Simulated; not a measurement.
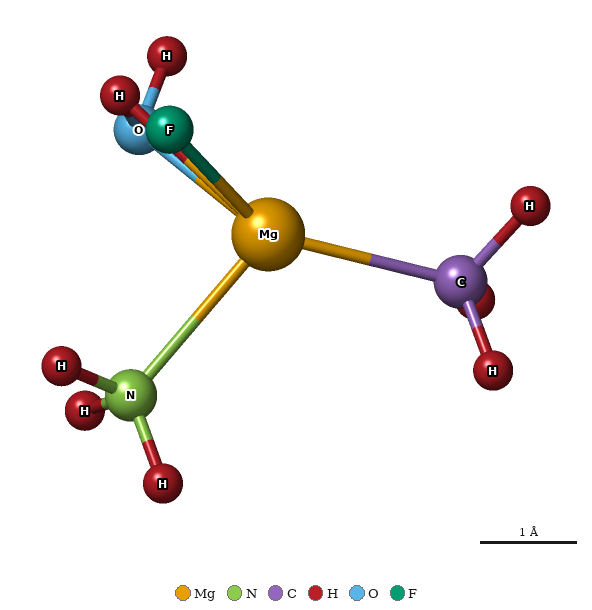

The input geometry (ball-and-stick view, seen at a tilt). Sticks mark near contacts.

Molecular dynamics of CH8FMgNO (part 1 of 4)

System: CH8FMgNO.
Method: RKS BLYP-D4/def2-SVP.

It belongs to a series of runs on one base structure; here: dynamics from the highest image of the converged band.

## What the program printed
```
Engine: dft, x86_64-unknown-linux-gnu
Functional definition: BLYP
  parameter beta = 0.0042
  parameter a = 0.04918
  parameter b = 0.132
  parameter c = 0.2533
  parameter d = 0.349
  exchange = b88_x(beta = beta)
  correlation = lyp_c(a = a, b = b, c = c, d = d)
1264 factors; their error is unknown
mean field evaluation 1: about -12837.7049 eV, gradient 1.0e2 eV
mean field evaluation 2: about -12772.5466 eV, gradient 1.8e2 eV
mean field evaluation 4: about -12858.8153 eV, gradient 2.2e1 eV
mean field evaluation 8: about -12859.6561 eV, gradient 2.4e-1 eV
mean field evaluation 16: about -12859.6006 eV, gradient 1.2e-3 eV
mean field -12859.60057210 eV, -472.5816044742 hartree, gradient 4.6e-5 eV, S^2 0.000000; 0 other end points of the search recorded, 0 dependent functions left out
the calculation of the forces begins
reference -12859.60099562 eV, -472.5816200384 hartree; 25, 25 occupied and 89, 89 virtual orbitals, 1264 factors
md step     0: t =     0.00 fs  T =   300.0 K  F+E_penalty+E_count = -12859.97454275 eV  E_kin = 0.426558 eV  conserved = -12859.54798475 eV  (28 SCF iters)
these checks for a lower state are left out or cut short: starts, cluster_reference, orbital_swaps, neighbouring_geometries, increment
1264 factors; their error is unknown
mean field -12859.59071066 eV, -472.5812420731 hartree, gradient 2.3e-5 eV, S^2 0.000000; 0 other end points of the search recorded, 0 dependent functions left out
the calculation of the forces begins
reference -12859.59113386 eV, -472.5812576256 hartree; 25, 25 occupied and 89, 89 virtual orbitals, 1264 factors
md step     1: t =     0.50 fs  T =   292.9 K  F+E_penalty+E_count = -12859.96434376 eV  E_kin = 0.416489 eV  conserved = -12859.54785469 eV  (30 SCF iters, 19 dispersion substeps)
[... from here on the SCF iterations and repeated set-up lines of each step are left out, up to the last step ...]
md step     2: t =     1.00 fs  T =   273.7 K  F+E_penalty+E_count = -12859.93644286 eV  E_kin = 0.389111 eV  conserved = -12859.54733230 eV  (30 SCF iters, 19 dispersion substeps)
md step     3: t =     1.50 fs  T =   248.0 K  F+E_penalty+E_count = -12859.89924210 eV  E_kin = 0.352669 eV  conserved = -12859.54657346 eV  (30 SCF iters, 19 dispersion substeps)
md step     4: t =     2.00 fs  T =   224.2 K  F+E_penalty+E_count = -12859.86464997 eV  E_kin = 0.318774 eV  conserved = -12859.54587627 eV  (30 SCF iters, 19 dispersion substeps)
md step     5: t =     2.50 fs  T =   209.5 K  F+E_penalty+E_count = -12859.84348725 eV  E_kin = 0.297939 eV  conserved = -12859.54554788 eV  (30 SCF iters, 19 dispersion substeps)
md step     6: t =     3.00 fs  T =   207.6 K  F+E_penalty+E_count = -12859.84084688 eV  E_kin = 0.295119 eV  conserved = -12859.54572768 eV  (30 SCF iters, 19 dispersion substeps)
md step     7: t =     3.50 fs  T =   216.4 K  F+E_penalty+E_count = -12859.85400555 eV  E_kin = 0.307706 eV  conserved = -12859.54629930 eV  (30 SCF iters, 19 dispersion substeps)
md step     8: t =     4.00 fs  T =   230.1 K  F+E_penalty+E_count = -12859.87415054 eV  E_kin = 0.327179 eV  conserved = -12859.54697111 eV  (30 SCF iters, 19 dispersion substeps)
md step     9: t =     4.50 fs  T =   241.5 K  F+E_penalty+E_count = -12859.89076818 eV  E_kin = 0.343315 eV  conserved = -12859.54745294 eV  (30 SCF iters, 19 dispersion substeps)
md step    10: t =     5.00 fs  T =   245.1 K  F+E_penalty+E_count = -12859.89609613 eV  E_kin = 0.348502 eV  conserved = -12859.54759400 eV  (30 SCF iters, 19 dispersion substeps)
md step    11: t =     5.50 fs  T =   239.2 K  F+E_penalty+E_count = -12859.88755496 eV  E_kin = 0.340147 eV  conserved = -12859.54740753 eV  (31 SCF iters, 19 dispersion substeps)
md step    12: t =     6.00 fs  T =   225.5 K  F+E_penalty+E_count = -12859.86769038 eV  E_kin = 0.320678 eV  conserved = -12859.54701282 eV  (30 SCF iters, 19 dispersion substeps)
md step    13: t =     6.50 fs  T =   208.1 K  F+E_penalty+E_count = -12859.84241890 eV  E_kin = 0.295859 eV  conserved = -12859.54655995 eV  (30 SCF iters, 19 dispersion substeps)
md step    14: t =     7.00 fs  T =   191.7 K  F+E_penalty+E_count = -12859.81870561 eV  E_kin = 0.272528 eV  conserved = -12859.54617788 eV  (31 SCF iters, 19 dispersion substeps)
md step    15: t =     7.50 fs  T =   180.4 K  F+E_penalty+E_count = -12859.80250723 eV  E_kin = 0.256556 eV  conserved = -12859.54595119 eV  (30 SCF iters, 19 dispersion substeps)
md step    16: t =     8.00 fs  T =   176.9 K  F+E_penalty+E_count = -12859.79738926 eV  E_kin = 0.251473 eV  conserved = -12859.54591579 eV  (30 SCF iters, 19 dispersion substeps)
md step    17: t =     8.50 fs  T =   181.4 K  F+E_penalty+E_count = -12859.80392659 eV  E_kin = 0.257865 eV  conserved = -12859.54606203 eV  (31 SCF iters, 19 dispersion substeps)
md step    18: t =     9.00 fs  T =   192.4 K  F+E_penalty+E_count = -12859.81984615 eV  E_kin = 0.273504 eV  conserved = -12859.54634192 eV  (30 SCF iters, 19 dispersion substeps)
md step    19: t =     9.50 fs  T =   206.8 K  F+E_penalty+E_count = -12859.84078086 eV  E_kin = 0.294097 eV  conserved = -12859.54668410 eV  (30 SCF iters, 19 dispersion substeps)
md step    20: t =    10.00 fs  T =   221.1 K  F+E_penalty+E_count = -12859.86140299 eV  E_kin = 0.314391 eV  conserved = -12859.54701248 eV  (30 SCF iters, 19 dispersion substeps)
md step    21: t =    10.50 fs  T =   231.6 K  F+E_penalty+E_count = -12859.87663120 eV  E_kin = 0.329366 eV  conserved = -12859.54726558 eV  (30 SCF iters, 19 dispersion substeps)
md step    22: t =    11.00 fs  T =   235.8 K  F+E_penalty+E_count = -12859.88261679 eV  E_kin = 0.335213 eV  conserved = -12859.54740411 eV  (30 SCF iters, 19 dispersion substeps)
md step    23: t =    11.50 fs  T =   232.1 K  F+E_penalty+E_count = -12859.87738682 eV  E_kin = 0.329984 eV  conserved = -12859.54740304 eV  (30 SCF iters, 19 dispersion substeps)
md step    24: t =    12.00 fs  T =   220.8 K  F+E_penalty+E_count = -12859.86124193 eV  E_kin = 0.314000 eV  conserved = -12859.54724232 eV  (30 SCF iters, 19 dispersion substeps)
md step    25: t =    12.50 fs  T =   204.0 K  F+E_penalty+E_count = -12859.83701256 eV  E_kin = 0.290090 eV  conserved = -12859.54692219 eV  (30 SCF iters, 19 dispersion substeps)
md step    26: t =    13.00 fs  T =   185.3 K  F+E_penalty+E_count = -12859.80993446 eV  E_kin = 0.263429 eV  conserved = -12859.54650514 eV  (31 SCF iters, 19 dispersion substeps)
md step    27: t =    13.50 fs  T =   169.1 K  F+E_penalty+E_count = -12859.78658254 eV  E_kin = 0.240449 eV  conserved = -12859.54613383 eV  (30 SCF iters, 19 dispersion substeps)
md step    28: t =    14.00 fs  T =   159.4 K  F+E_penalty+E_count = -12859.77267774 eV  E_kin = 0.226705 eV  conserved = -12859.54597295 eV  (30 SCF iters, 19 dispersion substeps)
md step    29: t =    14.50 fs  T =   157.9 K  F+E_penalty+E_count = -12859.77064849 eV  E_kin = 0.224549 eV  conserved = -12859.54609943 eV  (29 SCF iters, 19 dispersion substeps)
md step    30: t =    15.00 fs  T =   163.2 K  F+E_penalty+E_count = -12859.77851231 eV  E_kin = 0.232071 eV  conserved = -12859.54644179 eV  (30 SCF iters, 19 dispersion substeps)
md step    31: t =    15.50 fs  T =   171.7 K  F+E_penalty+E_count = -12859.79093686 eV  E_kin = 0.244108 eV  conserved = -12859.54682912 eV  (31 SCF iters, 19 dispersion substeps)
md step    32: t =    16.00 fs  T =   179.1 K  F+E_penalty+E_count = -12859.80178867 eV  E_kin = 0.254688 eV  conserved = -12859.54710089 eV  (30 SCF iters, 19 dispersion substeps)
md step    33: t =    16.50 fs  T =   182.4 K  F+E_penalty+E_count = -12859.80658739 eV  E_kin = 0.259403 eV  conserved = -12859.54718398 eV  (30 SCF iters, 19 dispersion substeps)
md step    34: t =    17.00 fs  T =   180.5 K  F+E_penalty+E_count = -12859.80370918 eV  E_kin = 0.256613 eV  conserved = -12859.54709570 eV  (30 SCF iters, 19 dispersion substeps)
md step    35: t =    17.50 fs  T =   173.9 K  F+E_penalty+E_count = -12859.79421968 eV  E_kin = 0.247317 eV  conserved = -12859.54690297 eV  (30 SCF iters, 19 dispersion substeps)
md step    36: t =    18.00 fs  T =   164.7 K  F+E_penalty+E_count = -12859.78091000 eV  E_kin = 0.234233 eV  conserved = -12859.54667744 eV  (30 SCF iters, 19 dispersion substeps)
md step    37: t =    18.50 fs  T =   155.2 K  F+E_penalty+E_count = -12859.76719994 eV  E_kin = 0.220729 eV  conserved = -12859.54647110 eV  (30 SCF iters, 19 dispersion substeps)
md step    38: t =    19.00 fs  T =   147.7 K  F+E_penalty+E_count = -12859.75630146 eV  E_kin = 0.209989 eV  conserved = -12859.54631267 eV  (29 SCF iters, 19 dispersion substeps)
md step    39: t =    19.50 fs  T =   143.8 K  F+E_penalty+E_count = -12859.75072253 eV  E_kin = 0.204506 eV  conserved = -12859.54621688 eV  (30 SCF iters, 19 dispersion substeps)
md step    40: t =    20.00 fs  T =   144.7 K  F+E_penalty+E_count = -12859.75198689 eV  E_kin = 0.205789 eV  conserved = -12859.54619765 eV  (31 SCF iters, 19 dispersion substeps)
md step    41: t =    20.50 fs  T =   150.6 K  F+E_penalty+E_count = -12859.76038262 eV  E_kin = 0.214107 eV  conserved = -12859.54627557 eV  (29 SCF iters, 19 dispersion substeps)
md step    42: t =    21.00 fs  T =   160.5 K  F+E_penalty+E_count = -12859.77463990 eV  E_kin = 0.228169 eV  conserved = -12859.54647104 eV  (30 SCF iters, 19 dispersion substeps)
md step    43: t =    21.50 fs  T =   172.2 K  F+E_penalty+E_count = -12859.79165597 eV  E_kin = 0.244875 eV  conserved = -12859.54678056 eV  (29 SCF iters, 19 dispersion substeps)
md step    44: t =    22.00 fs  T =   182.5 K  F+E_penalty+E_count = -12859.80662393 eV  E_kin = 0.259476 eV  conserved = -12859.54714815 eV  (29 SCF iters, 19 dispersion substeps)
md step    45: t =    22.50 fs  T =   187.4 K  F+E_penalty+E_count = -12859.81396918 eV  E_kin = 0.266512 eV  conserved = -12859.54745720 eV  (29 SCF iters, 19 dispersion substeps)
md step    46: t =    23.00 fs  T =   184.0 K  F+E_penalty+E_count = -12859.80917402 eV  E_kin = 0.261611 eV  conserved = -12859.54756329 eV  (30 SCF iters, 19 dispersion substeps)
md step    47: t =    23.50 fs  T =   171.3 K  F+E_penalty+E_count = -12859.79095569 eV  E_kin = 0.243590 eV  conserved = -12859.54736572 eV  (30 SCF iters, 19 dispersion substeps)
md step    48: t =    24.00 fs  T =   151.8 K  F+E_penalty+E_count = -12859.76271184 eV  E_kin = 0.215828 eV  conserved = -12859.54688382 eV  (30 SCF iters, 19 dispersion substeps)
md step    49: t =    24.50 fs  T =   130.7 K  F+E_penalty+E_count = -12859.73211587 eV  E_kin = 0.185831 eV  conserved = -12859.54628513 eV  (31 SCF iters, 19 dispersion substeps)
md step    50: t =    25.00 fs  T =   114.4 K  F+E_penalty+E_count = -12859.70850576 eV  E_kin = 0.162684 eV  conserved = -12859.54582187 eV  (31 SCF iters, 19 dispersion substeps)
md step    51: t =    25.50 fs  T =   107.9 K  F+E_penalty+E_count = -12859.69905420 eV  E_kin = 0.153358 eV  conserved = -12859.54569575 eV  (30 SCF iters, 19 dispersion substeps)
md step    52: t =    26.00 fs  T =   112.4 K  F+E_penalty+E_count = -12859.70572714 eV  E_kin = 0.159785 eV  conserved = -12859.54594182 eV  (30 SCF iters, 19 dispersion substeps)
md step    53: t =    26.50 fs  T =   125.4 K  F+E_penalty+E_count = -12859.72472906 eV  E_kin = 0.178307 eV  conserved = -12859.54642172 eV  (30 SCF iters, 19 dispersion substeps)
md step    54: t =    27.00 fs  T =   141.8 K  F+E_penalty+E_count = -12859.74855094 eV  E_kin = 0.201628 eV  conserved = -12859.54692271 eV  (30 SCF iters, 19 dispersion substeps)
md step    55: t =    27.50 fs  T =   156.1 K  F+E_penalty+E_count = -12859.76920486 eV  E_kin = 0.221933 eV  conserved = -12859.54727192 eV  (30 SCF iters, 19 dispersion substeps)
md step    56: t =    28.00 fs  T =   164.3 K  F+E_penalty+E_count = -12859.78094100 eV  E_kin = 0.233548 eV  conserved = -12859.54739271 eV  (29 SCF iters, 19 dispersion substeps)
md step    57: t =    28.50 fs  T =   164.8 K  F+E_penalty+E_count = -12859.78154762 eV  E_kin = 0.234252 eV  conserved = -12859.54729529 eV  (29 SCF iters, 19 dispersion substeps)
md step    58: t =    29.00 fs  T =   158.4 K  F+E_penalty+E_count = -12859.77229838 eV  E_kin = 0.225260 eV  conserved = -12859.54703882 eV  (29 SCF iters, 19 dispersion substeps)
md step    59: t =    29.50 fs  T =   148.0 K  F+E_penalty+E_count = -12859.75707411 eV  E_kin = 0.210374 eV  conserved = -12859.54670055 eV  (30 SCF iters, 19 dispersion substeps)
md step    60: t =    30.00 fs  T =   137.0 K  F+E_penalty+E_count = -12859.74113375 eV  E_kin = 0.194771 eV  conserved = -12859.54636266 eV  (29 SCF iters, 19 dispersion substeps)
md step    61: t =    30.50 fs  T =   129.2 K  F+E_penalty+E_count = -12859.72977010 eV  E_kin = 0.183662 eV  conserved = -12859.54610834 eV  (30 SCF iters, 19 dispersion substeps)
md step    62: t =    31.00 fs  T =   127.3 K  F+E_penalty+E_count = -12859.72696183 eV  E_kin = 0.180952 eV  conserved = -12859.54600999 eV  (30 SCF iters, 19 dispersion substeps)
md step    63: t =    31.50 fs  T =   132.3 K  F+E_penalty+E_count = -12859.73423029 eV  E_kin = 0.188125 eV  conserved = -12859.54610576 eV  (29 SCF iters, 19 dispersion substeps)
md step    64: t =    32.00 fs  T =   143.2 K  F+E_penalty+E_count = -12859.75005638 eV  E_kin = 0.203677 eV  conserved = -12859.54637916 eV  (29 SCF iters, 19 dispersion substeps)
md step    65: t =    32.50 fs  T =   157.1 K  F+E_penalty+E_count = -12859.77015402 eV  E_kin = 0.223394 eV  conserved = -12859.54676000 eV  (31 SCF iters, 19 dispersion substeps)
md step    66: t =    33.00 fs  T =   169.8 K  F+E_penalty+E_count = -12859.78858328 eV  E_kin = 0.241437 eV  conserved = -12859.54714650 eV  (30 SCF iters, 19 dispersion substeps)
md step    67: t =    33.50 fs  T =   177.2 K  F+E_penalty+E_count = -12859.79936811 eV  E_kin = 0.251936 eV  conserved = -12859.54743250 eV  (30 SCF iters, 19 dispersion substeps)
md step    68: t =    34.00 fs  T =   176.3 K  F+E_penalty+E_count = -12859.79819203 eV  E_kin = 0.250665 eV  conserved = -12859.54752724 eV  (31 SCF iters, 19 dispersion substeps)
md step    69: t =    34.50 fs  T =   166.3 K  F+E_penalty+E_count = -12859.78382831 eV  E_kin = 0.236454 eV  conserved = -12859.54737395 eV  (30 SCF iters, 19 dispersion substeps)
md step    70: t =    35.00 fs  T =   149.1 K  F+E_penalty+E_count = -12859.75897743 eV  E_kin = 0.211999 eV  conserved = -12859.54697880 eV  (30 SCF iters, 19 dispersion substeps)
md step    71: t =    35.50 fs  T =   129.1 K  F+E_penalty+E_count = -12859.73006851 eV  E_kin = 0.183627 eV  conserved = -12859.54644130 eV  (31 SCF iters, 19 dispersion substeps)
md step    72: t =    36.00 fs  T =   112.3 K  F+E_penalty+E_count = -12859.70562020 eV  E_kin = 0.159671 eV  conserved = -12859.54594943 eV  (31 SCF iters, 19 dispersion substeps)
md step    73: t =    36.50 fs  T =   103.8 K  F+E_penalty+E_count = -12859.69331318 eV  E_kin = 0.147605 eV  conserved = -12859.54570848 eV  (30 SCF iters, 19 dispersion substeps)
md step    74: t =    37.00 fs  T =   106.2 K  F+E_penalty+E_count = -12859.69687647 eV  E_kin = 0.151047 eV  conserved = -12859.54582991 eV  (30 SCF iters, 19 dispersion substeps)
md step    75: t =    37.50 fs  T =   118.3 K  F+E_penalty+E_count = -12859.71442247 eV  E_kin = 0.168161 eV  conserved = -12859.54626128 eV  (31 SCF iters, 19 dispersion substeps)
md step    76: t =    38.00 fs  T =   135.3 K  F+E_penalty+E_count = -12859.73924402 eV  E_kin = 0.192429 eV  conserved = -12859.54681533 eV  (30 SCF iters, 19 dispersion substeps)
md step    77: t =    38.50 fs  T =   151.5 K  F+E_penalty+E_count = -12859.76265202 eV  E_kin = 0.215380 eV  conserved = -12859.54727240 eV  (31 SCF iters, 19 dispersion substeps)
md step    78: t =    39.00 fs  T =   161.7 K  F+E_penalty+E_count = -12859.77735010 eV  E_kin = 0.229869 eV  conserved = -12859.54748071 eV  (29 SCF iters, 19 dispersion substeps)
md step    79: t =    39.50 fs  T =   163.5 K  F+E_penalty+E_count = -12859.77982589 eV  E_kin = 0.232422 eV  conserved = -12859.54740351 eV  (30 SCF iters, 19 dispersion substeps)
md step    80: t =    40.00 fs  T =   157.5 K  F+E_penalty+E_count = -12859.77099460 eV  E_kin = 0.223884 eV  conserved = -12859.54711044 eV  (30 SCF iters, 19 dispersion substeps)
md step    81: t =    40.50 fs  T =   146.6 K  F+E_penalty+E_count = -12859.75519101 eV  E_kin = 0.208460 eV  conserved = -12859.54673116 eV  (31 SCF iters, 19 dispersion substeps)
md step    82: t =    41.00 fs  T =   134.9 K  F+E_penalty+E_count = -12859.73819829 eV  E_kin = 0.191802 eV  conserved = -12859.54639668 eV  (31 SCF iters, 19 dispersion substeps)
md step    83: t =    41.50 fs  T =   125.9 K  F+E_penalty+E_count = -12859.72521494 eV  E_kin = 0.179022 eV  conserved = -12859.54619249 eV  (31 SCF iters, 19 dispersion substeps)
md step    84: t =    42.00 fs  T =   121.9 K  F+E_penalty+E_count = -12859.71948782 eV  E_kin = 0.173345 eV  conserved = -12859.54614237 eV  (30 SCF iters, 19 dispersion substeps)
md step    85: t =    42.50 fs  T =   123.5 K  F+E_penalty+E_count = -12859.72187803 eV  E_kin = 0.175654 eV  conserved = -12859.54622424 eV  (30 SCF iters, 19 dispersion substeps)
md step    86: t =    43.00 fs  T =   129.9 K  F+E_penalty+E_count = -12859.73115165 eV  E_kin = 0.184753 eV  conserved = -12859.54639845 eV  (31 SCF iters, 19 dispersion substeps)
md step    87: t =    43.50 fs  T =   139.2 K  F+E_penalty+E_count = -12859.74458552 eV  E_kin = 0.197959 eV  conserved = -12859.54662646 eV  (31 SCF iters, 19 dispersion substeps)
md step    88: t =    44.00 fs  T =   148.9 K  F+E_penalty+E_count = -12859.75859731 eV  E_kin = 0.211725 eV  conserved = -12859.54687266 eV  (31 SCF iters, 19 dispersion substeps)
md step    89: t =    44.50 fs  T =   156.3 K  F+E_penalty+E_count = -12859.76935962 eV  E_kin = 0.222266 eV  conserved = -12859.54709398 eV  (30 SCF iters, 19 dispersion substeps)
md step    90: t =    45.00 fs  T =   159.2 K  F+E_penalty+E_count = -12859.77352649 eV  E_kin = 0.226294 eV  conserved = -12859.54723246 eV  (30 SCF iters, 19 dispersion substeps)
md step    91: t =    45.50 fs  T =   156.1 K  F+E_penalty+E_count = -12859.76915898 eV  E_kin = 0.221936 eV  conserved = -12859.54722343 eV  (30 SCF iters, 19 dispersion substeps)
md step    92: t =    46.00 fs  T =   147.5 K  F+E_penalty+E_count = -12859.75669609 eV  E_kin = 0.209670 eV  conserved = -12859.54702638 eV  (30 SCF iters, 19 dispersion substeps)
md step    93: t =    46.50 fs  T =   135.6 K  F+E_penalty+E_count = -12859.73949460 eV  E_kin = 0.192826 eV  conserved = -12859.54666811 eV  (30 SCF iters, 19 dispersion substeps)
md step    94: t =    47.00 fs  T =   124.5 K  F+E_penalty+E_count = -12859.72331598 eV  E_kin = 0.177050 eV  conserved = -12859.54626567 eV  (30 SCF iters, 19 dispersion substeps)
md step    95: t =    47.50 fs  T =   118.5 K  F+E_penalty+E_count = -12859.71447655 eV  E_kin = 0.168485 eV  conserved = -12859.54599114 eV  (31 SCF iters, 19 dispersion substeps)
md step    96: t =    48.00 fs  T =   120.4 K  F+E_penalty+E_count = -12859.71723223 eV  E_kin = 0.171252 eV  conserved = -12859.54598014 eV  (30 SCF iters, 19 dispersion substeps)
md step    97: t =    48.50 fs  T =   130.5 K  F+E_penalty+E_count = -12859.73176732 eV  E_kin = 0.185526 eV  conserved = -12859.54624109 eV  (30 SCF iters, 19 dispersion substeps)
md step    98: t =    49.00 fs  T =   145.9 K  F+E_penalty+E_count = -12859.75406892 eV  E_kin = 0.207419 eV  conserved = -12859.54664983 eV  (30 SCF iters, 19 dispersion substeps)
md step    99: t =    49.50 fs  T =   162.3 K  F+E_penalty+E_count = -12859.77777904 eV  E_kin = 0.230748 eV  conserved = -12859.54703071 eV  (30 SCF iters, 19 dispersion substeps)
md step   100: t =    50.00 fs  T =   175.5 K  F+E_penalty+E_count = -12859.79684112 eV  E_kin = 0.249584 eV  conserved = -12859.54725745 eV  (30 SCF iters, 19 dispersion substeps)
md step   101: t =    50.50 fs  T =   183.0 K  F+E_penalty+E_count = -12859.80746471 eV  E_kin = 0.260167 eV  conserved = -12859.54729787 eV  (29 SCF iters, 19 dispersion substeps)
md step   102: t =    51.00 fs  T =   183.9 K  F+E_penalty+E_count = -12859.80871294 eV  E_kin = 0.261522 eV  conserved = -12859.54719075 eV  (29 SCF iters, 19 dispersion substeps)
md step   103: t =    51.50 fs  T =   179.3 K  F+E_penalty+E_count = -12859.80199430 eV  E_kin = 0.254996 eV  conserved = -12859.54699821 eV  (28 SCF iters, 19 dispersion substeps)
md step   104: t =    52.00 fs  T =   171.2 K  F+E_penalty+E_count = -12859.79014267 eV  E_kin = 0.243369 eV  conserved = -12859.54677396 eV  (30 SCF iters, 19 dispersion substeps)
```

Run time: the BLYP-D4/def2-SVP dynamics run behind this (13 atoms in its input) took 3.8 min of wall time on 2 threads of Intel Xeon Platinum 8581C (Emerald Rapids), with a peak memory of 0.17 GiB. Launch command: `dft run input.yaml --threads 2 --pin off --max-ram 3072MiB --backend cpu --events-out ev --progress --plain --runs-dir out`. The host was shared, so the time is rough. The program was a development build.
